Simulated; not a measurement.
**Geometry relaxation, with input and output: ZrO2**

ZrO2, SMILES [O]=[Zr]=[O], computed with revPBE0/def2-mTZVP, RKS.

The atoms were displaced at random from an optimised geometry. Figures and captions count atoms from 1; the log counts them from 0 in places.

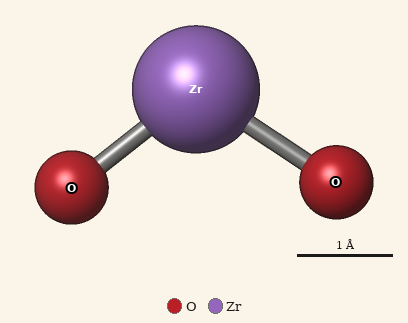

*The structure as given in the input (ball-and-stick view, seen at a tilt). Sticks mark near contacts.*

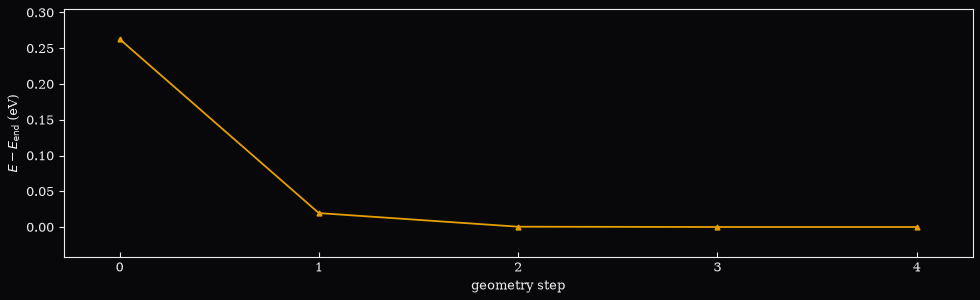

*Progress of the relaxation, step by step (the first geometry is step 0 here and step 1 in the log).*

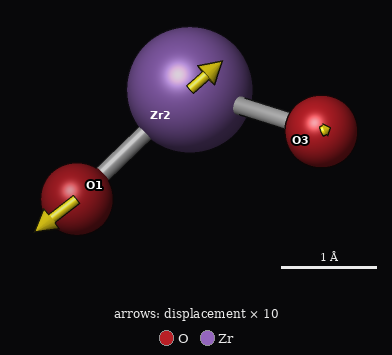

*The starting structure with the displacements as yellow arrows, magnified 10 times (ball-and-stick view, seen at a tilt). The two geometries are laid on each other by the best rigid fit.*

The largest move after the best rigid fit is that of O1, 0.058 Å. By element the largest moves are O 0.058 Å, Zr 0.047 Å. Distances before and after: O1–Zr2 1.668 → 1.773 Å, Zr2–O3 1.781 → 1.773 Å. The energy falls by 0.263 eV in 4 geometry steps. The largest force component goes from 5.5 to 0.00019 eV/Å. (Atoms are counted from 1 in the order of the input.)

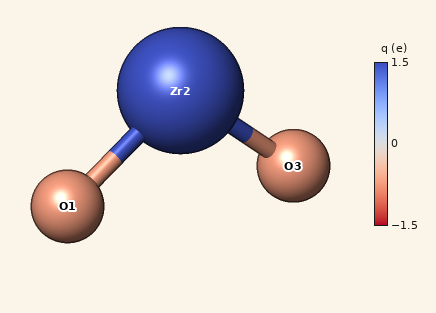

*Mulliken charges, as the colour of each atom (ball-and-stick view, seen at a tilt; atoms are numbered from 1 in the order of the input).*

By element: O −0.73 and Zr +1.45 e.

These pictures come from the run below.

## Input file
```yaml
basis:
  gaussian:
    orbitals: def2-mTZVP
crystal:
  periodic: [false, false, false]
  atoms:
    - symbol: O
      position_ang: [0.654876, 1.200579, 0.338923]
    - symbol: Zr
      position_ang: [0.382053, -0.445087, 0.351983]
    - symbol: O
      position_ang: [-0.967587, -0.787642, -0.758966]
hamiltonian:
  xc: {name: revPBE0}
relax: {}
```

Command:
```bash
dft run input.yaml --threads 1 --pin off --max-ram 2610MiB --events-out events.jsonl --progress --plain --runs-dir runs
```

## Log
```
The last accepted step is kept in runs//last_step.txt (removed where the run ends without a failure and the disk answers)
Functional definition: revPBE0
  name "revPBE0"
  parameter a = 0.25
  parameter kappa = 1.245
  parameter beta = 0.06672455060314922
  exchange = (1 - a)*pbe_x(kappa = kappa, mu = beta*pi^2/3) + a*exact_x
  correlation = pbe_c(beta = beta)
688 factors; their error is unknown
mean field evaluation 1: about -5354.3884 eV, gradient 1.1e2 eV
mean field evaluation 2: about -5043.7480 eV, gradient 3.2e2 eV
mean field evaluation 4: about -5373.3472 eV, gradient 2.5e1 eV
mean field evaluation 8: about -5374.5511 eV, gradient 7.4e-1 eV
mean field evaluation 16: about -5374.5838 eV, gradient 6.8e-5 eV
mean field -5374.58377804 eV, -197.5123108191 hartree, gradient 6.8e-5 eV, S^2 0.000000; 0 other end points of the search recorded, 0 dependent functions left out
the calculation of the forces begins
reference -5374.58383911 eV, -197.5123130633 hartree; 14, 14 occupied and 67, 67 virtual orbitals, 688 factors
relax step   1: F+E_penalty+E_count = -5374.58377804 eV  Δ(F+E_penalty+E_count) = +0.000e0 eV  max|allowed force component| = 5.499e0 eV/Å  Δτ_max = 0.0000 Å  (29 SCF iters, accepted)
these checks for a lower state are left out or cut short: starts, cluster_reference, orbital_swaps, neighbouring_geometries, increment
688 factors; their error is unknown
mean field -5374.82716262 eV, -197.5212550374 hartree, gradient 2.1e-5 eV, S^2 0.000000; 0 other end points of the search recorded, 0 dependent functions left out
the calculation of the forces begins
reference -5374.82722362 eV, -197.5212572791 hartree; 14, 14 occupied and 67, 67 virtual orbitals, 688 factors
relax step   2: F+E_penalty+E_count = -5374.82716262 eV  Δ(F+E_penalty+E_count) = -2.434e-1 eV  max|allowed force component| = 9.763e-1 eV/Å  Δτ_max = 0.0462 Å  (38 SCF iters, accepted)
these checks for a lower state are left out or cut short: starts, cluster_reference, orbital_swaps, neighbouring_geometries, increment
688 factors; their error is unknown
mean field evaluation 32: about -5374.8462 eV, gradient 2.3e-5 eV
mean field -5374.84619850 eV, -197.5219545935 hartree, gradient 2.3e-5 eV, S^2 0.000000; 0 other end points of the search recorded, 0 dependent functions left out
the calculation of the forces begins
reference -5374.84625951 eV, -197.5219568354 hartree; 14, 14 occupied and 67, 67 virtual orbitals, 688 factors
relax step   3: F+E_penalty+E_count = -5374.84619850 eV  Δ(F+E_penalty+E_count) = -1.904e-2 eV  max|allowed force component| = 1.073e-1 eV/Å  Δτ_max = 0.0341 Å  (33 SCF iters, accepted)
these checks for a lower state are left out or cut short: starts, cluster_reference, orbital_swaps, neighbouring_geometries, increment
688 factors; their error is unknown
mean field -5374.84662526 eV, -197.5219702763 hartree, gradient 2.0e-5 eV, S^2 0.000000; 0 other end points of the search recorded, 0 dependent functions left out
the calculation of the forces begins
reference -5374.84668627 eV, -197.5219725184 hartree; 14, 14 occupied and 67, 67 virtual orbitals, 688 factors
relax step   4: F+E_penalty+E_count = -5374.84662526 eV  Δ(F+E_penalty+E_count) = -4.268e-4 eV  max|allowed force component| = 1.179e-2 eV/Å  Δτ_max = 0.0063 Å  (32 SCF iters, accepted)
these checks for a lower state are left out or cut short: starts, cluster_reference, orbital_swaps, neighbouring_geometries, increment
688 factors; their error is unknown
mean field -5374.84662918 eV, -197.5219704206 hartree, gradient 2.8e-5 eV, S^2 0.000000; 0 other end points of the search recorded, 0 dependent functions left out
the calculation of the forces begins
reference -5374.84669019 eV, -197.5219726627 hartree; 14, 14 occupied and 67, 67 virtual orbitals, 688 factors
relax step   5: F+E_penalty+E_count = -5374.84662918 eV  Δ(F+E_penalty+E_count) = -3.926e-6 eV  max|allowed force component| = 1.891e-4 eV/Å  Δτ_max = 0.0003 Å  (22 SCF iters, accepted)
688 factors; their error is unknown
mean field evaluation 64: about -5374.8466 eV, gradient 1.7e-3 eV
mean field -5374.84662918 eV, -197.5219704206 hartree, gradient 2.8e-5 eV, S^2 0.000000; 1 other end points of the search recorded, 0 dependent functions left out
the calculation of the forces begins
reference -5374.84669019 eV, -197.5219726627 hartree; 14, 14 occupied and 67, 67 virtual orbitals, 688 factors
Total energy: -5374.84669019 eV, -197.5219726627 hartree
Atom 0 at     0.670174     1.256459     0.343677 Å, force    -0.000063    -0.000189    -0.000026 eV/Å
Atom 1 at     0.372398    -0.491244     0.350623 Å, force    -0.000092     0.000114    -0.000096 eV/Å
Atom 2 at    -0.973230    -0.797365    -0.762361 Å, force     0.000155     0.000075     0.000122 eV/Å
Dipole moment:     0.812874    -1.118322     0.868791 e Å
```

## Trajectory as extended XYZ (Å, eV, eV/Å), 5 frames, from step=1 to step=5
```
3
Properties=species:S:1:pos:R:3:forces:R:3 step=1 energy=-5374.58378
O     0.6549    1.2006    0.3389    0.7420   5.3599  -0.1688
Zr    0.3821   -0.4451    0.3520   -0.5847  -5.4987   0.3252
O    -0.9676   -0.7876   -0.7590   -0.1572   0.1388  -0.1564
3
Properties=species:S:1:pos:R:3:forces:R:3 step=2 energy=-5374.82716
O     0.6529    1.2363    0.3319    0.2493   0.9763   0.0676
Zr    0.3866   -0.4898    0.3627   -0.6058  -0.9267  -0.3821
O    -0.9702   -0.7787   -0.7626    0.3565  -0.0496   0.3146
3
Properties=species:S:1:pos:R:3:forces:R:3 step=3 energy=-5374.84620
O     0.6743    1.2582    0.3470   -0.0213   0.0585  -0.0272
Zr    0.3707   -0.4874    0.3486   -0.0130  -0.1073   0.0050
O    -0.9757   -0.8029   -0.7637    0.0343   0.0488   0.0222
3
Properties=species:S:1:pos:R:3:forces:R:3 step=4 energy=-5374.84663
O     0.6701    1.2565    0.3436   -0.0001  -0.0116   0.0016
Zr    0.3726   -0.4914    0.3508   -0.0095   0.0118  -0.0100
O    -0.9733   -0.7972   -0.7624    0.0096  -0.0002   0.0083
3
Properties=species:S:1:pos:R:3:forces:R:3 step=5 energy=-5374.84663
O     0.6702    1.2565    0.3437   -0.0001  -0.0002   0.0000
Zr    0.3724   -0.4912    0.3506   -0.0001   0.0001  -0.0001
O    -0.9732   -0.7974   -0.7624    0.0002   0.0001   0.0001
```

## Summary

- outcome: converged
- total energy: −197.521973 hartree
- basis functions: 81
- largest force: 0.000 eV/Å
- SCF solution under orbital rotations: stable
- dipole moment: 7.84 D
- hardware: 1 thread of Arm Neoverse V1, 24 GiB of memory available, shared host
- wall time: 12 s
- peak memory: 0.14 GiB
